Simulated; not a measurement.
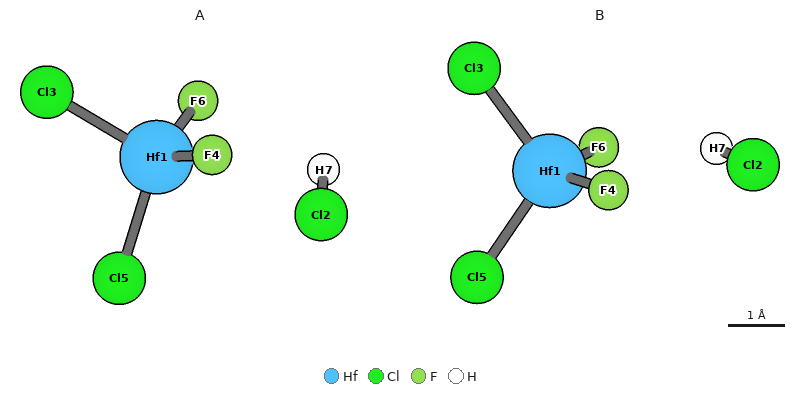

Two geometries of HfHCl$_{3}$F$_{2}$, drawn at one scale. One is the start of a relaxation, the other its converged end. Style: ball-and-stick. Shown at a tilt.

Level of theory: RHF/def2-SVP. Settings: no spin polarisation; force threshold 0.03 eV/Å; at most 50 steps.

### Which of the two is the end point?

Structure A is the relaxed one. The run was meant to prepare an end point of a later path (reaction) calculation, from a guessed geometry; whether the relaxed structure still is that end point isn't judged here. The energy falls by 19.2 kJ/mol in 19 accepted moves (22 points after the start). The largest force component goes from 1.2 to 0.0024 eV/Å. The line search rejected the trial steps at points 3, 7, 20 of the run, counted from 0. The forces were under the threshold at step 6 (counted from 0), but the run went on from there. The largest move after the best rigid fit is that of Cl2, 1.08 Å. By element the largest moves are Cl 1.08 Å, F 0.89 Å, H 0.41 Å, Hf 0.28 Å. Some distances before and after: Hf1–Cl2 3.723 → 3.251 Å, Cl2–H7 1.322 → 1.276 Å, Hf1–F6 1.951 → 1.916 Å, Hf1–Cl5 2.356 → 2.374 Å. Among the angles between lasting bonds that change: F4–Hf1–Cl5 107.0° → 113.3°, Cl3–Hf1–Cl5 110.8° → 106.2°, F4–Hf1–F6 118.8° → 115.1°.

Limits of the set-up: Hartree-Fock leaves out electron correlation.

Timing: the run behind this (7 atoms in its input) took 58 s of wall time on 2 threads of Intel Xeon Platinum 8488C (Sapphire Rapids), with a peak memory of 0.3 GiB. Launch command: `dft run input.yaml --threads 2 --pin off --max-ram 3072MiB --backend cpu --events-out ev --progress --plain --runs-dir out`. The host was shared with other jobs. The program was a development build.
